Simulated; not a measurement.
# Dielectric screening across 1T-CdI₂ under bismuthene

1T-CdI₂ under bismuthene in a weak electric field along the normal (r²SCAN-D4 in the unnamed code), with the atoms held in place. The curve is the change of the local field over that of the applied one, averaged over planes and then over 2.5 Å along z; ticks mark the 5 atomic layers.

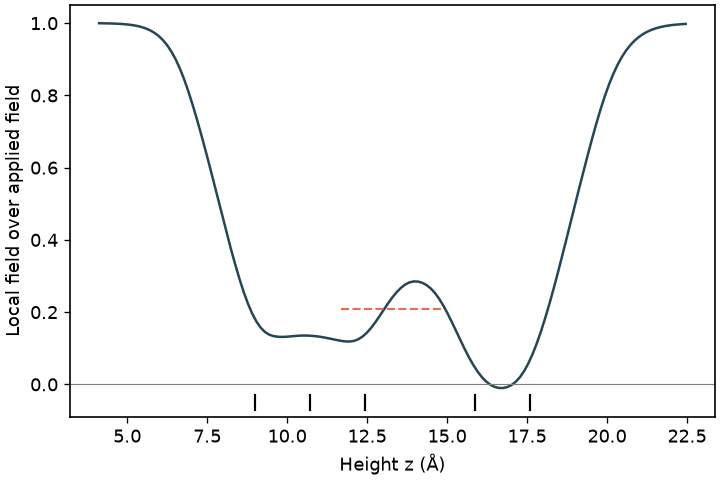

At the edges of the plot the field comes close to the applied one. In the middle it averages 0.21 of the applied field (dashed), whose inverse, about 4.8, is a rough figure for the permittivity of the interior across the layers, from the electrons alone since the atoms are held. It isn't uniform: in the inner half of that range it swings between 0.14 and 0.28, weakest within the layers, where the electrons are, and strongest in the gaps between them. Both sheets share one cell in the plane, so at least one of them is strained.

Unless a measurement is named, the values are calculated.

Measured cost of this study's runs, whether or not they are used above (unnamed code, r2SCAN-D4, CdBi2I2, 5 atoms, k-mesh 12×12×1, cutoff 500 eV), all on 4 threads of Intel Xeon Platinum 8488C (Sapphire Rapids), shared host:

| run | runs | wall time |
| --- | --- | --- |
| SCF, bands and DOS | 2 | 39 s each |
| SCF and bands | 4 | 30 to 37 s each |
